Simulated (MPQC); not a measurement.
**HF/3-21G run of ZrH4 (SMILES [H][Zr]([H])([H])[H])**

What is the energy change on altering one bond length of ZrH4 at HF/3-21G? 

Program for the calculation: MPQC 2.3.1.

7 further runs of the same task are left out: 2 that didn't finish, 5 set aside as unsound or not needed.

## (1) The structure to begin with

ZrH4 has 5 atoms, charge 0, and is taken as a singlet. SMILES: `[H][Zr]([H])([H])[H]`. Geometry: a GFN2-xTB relaxation, a rough one for these elements and not checked as a minimum.

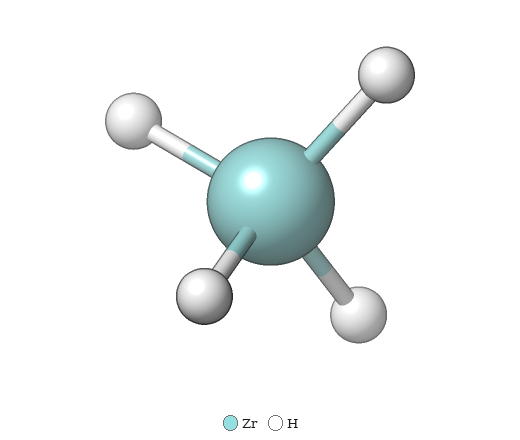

The structure, seen from a chosen angle (zirconium light teal, hydrogen white).

## (2) Energy and gradient at HF/3-21G

mol.in

```
% H4Zr
molecule<Molecule>: (
  symmetry = auto
  unit = angstrom
  { atoms geometry } = {
    Zr [ 0.000680       0.003910       0.000810 ]
    H  [ 0.010660      -0.019090       1.918700 ]
    H  [ 1.804530       0.009360      -0.650970 ]
    H  [ -0.916040       1.568130      -0.622590 ]
    H  [ -0.899830      -1.562310      -0.645950 ]
  }
)
basis<GaussianBasisSet>: (
  name = "3-21G"
  molecule = $:molecule
  basisdir = "."
  puream = yes
)
mpqc: (
  checkpoint = no
  savestate = no
  restart = no
  do_energy = yes
  do_gradient = yes
  optimize = no
  mole<CLHF>: (
    molecule = $:molecule
    basis = $:basis
    total_charge = 0
    memory = 1000000000
    print_evals = yes
    maxiter = 80
  )
)
```

The basis set 3-21G is read from a file made from the Basis Set Exchange's data (not shown).

Command:

```console
$ mpqc mol.in > mol.out
```

Output:

```text
MPQC: Massively Parallel Quantum Chemistry
[...]
  CLSCF::init: total charge = 0
[...]
  nbasis = 44
[...]
  iter     1 energy = -3508.6435812438 delta = 2.77977e-01
[...]
  LUMO is    23   A =   0.016769
  total scf energy = -3524.2505717161
[...]
Value of the MolecularEnergy: -3524.2505717161
  Gradient of the MolecularEnergy:
      1    0.0001065407
      2    0.0007551073
      3    0.0001175271
      4    0.0000378959
      5   -0.0002744359
      6    0.0121240930
      7    0.0113909250
      8   -0.0000943186
      9   -0.0041543639
     10   -0.0057852796
     11    0.0097087737
     12   -0.0039461285
[...]
      symmetry = c1
[...]
```

Wall time 3.9 s (1 thread of Intel Xeon at 2.50GHz (Skylake/Cascade Lake), shared host).

## (3) The distorted shape at the same level

job.in

```
% emacs should use -*- KeyVal -*- mode
molecule<Molecule>: (
    symmetry = auto
    unit = angstrom
    { atoms geometry } = {
        Zr [ 0.450943 0.787034 0.324196 ]
        H  [ 0.460923 0.764034 2.242086 ]
        H  [ 2.254793 0.792484 -0.327584 ]
        H  [ -0.465777 2.351254 -0.299204 ]
        H  [ -0.899830 -1.562310 -0.645950 ]
    }
)
basis<GaussianBasisSet>: (
    name = "3-21G"
    molecule = $:molecule
    basisdir = "."
    puream = yes
)
mpqc: (
    checkpoint = no
    savestate = no
    restart = no
    do_energy = yes
    do_gradient = yes
    optimize = no
    mole<CLHF>: (
        molecule = $:molecule
        basis = $:basis
        total_charge = 0
        memory = 1000000000
        print_evals = yes
        maxiter = 80
    )
)
```

The basis set 3-21G is read from a file made from the Basis Set Exchange's data (not shown).

Command:

```console
$ mpqc -o job.out job.in
```

Output:

```text
MPQC: Massively Parallel Quantum Chemistry
[...]
  CLSCF::init: total charge = 0
[...]
  nbasis = 44
[...]
  iter     1 energy = -3508.2085527450 delta = 2.81420e-01
[...]
  LUMO is    23   A =  -0.016919
  total scf energy = -3524.1671846904
[...]
Value of the MolecularEnergy: -3524.1671846904
  Gradient of the MolecularEnergy:
      1    0.0200645431
      2    0.0354213311
      3    0.0144468014
      4   -0.0007206762
      5   -0.0016781366
      6    0.0160248108
      7    0.0148063968
      8   -0.0014296764
      9   -0.0062300177
     10   -0.0087057436
     11    0.0119915049
     12   -0.0059610964
[...]
      symmetry = c1
[...]
```

It took 4.2 s on 1 thread of Intel Xeon at 2.50GHz (Skylake/Cascade Lake), shared host.

## (4) Results

Level: HF/3-21G.

| quantity | value |
| --- | --- |
| first shape: total energy | -3524.25057 Eh |
| first shape: HOMO energy | -11.76 eV |
| first shape: LUMO energy | 0.46 eV |
| first shape: HOMO–LUMO gap | 12.21 eV |
| first shape: largest force on an atom | 0.634 eV/Å |
| distorted shape: total energy | -3524.16718 Eh |
| distorted shape: HOMO energy | -8.69 eV |
| distorted shape: LUMO energy | -0.46 eV |
| distorted shape: HOMO–LUMO gap | 8.23 eV |
| distorted shape: largest force on an atom | 2.790 eV/Å |
| energy change with the Zr1–H5 bond stretched from 1.919 to 2.878 Å | 2.269 eV |

What this shows: With the Zr1–H5 bond stretched from 1.919 to 2.878 Å the energy rises by 2.27 eV (219 kJ/mol). The first shape isn't relaxed at this level, so the change isn't measured from a minimum. A restricted reference can't describe the breaking bond well at this length. The largest force (first shape) is 0.63 eV/Å: the shape isn't a stationary point for this species at this level. Relativity is left out (first shape) although the molecule holds a heavy atom. Relativity is left out (distorted shape) although the molecule holds a heavy atom.
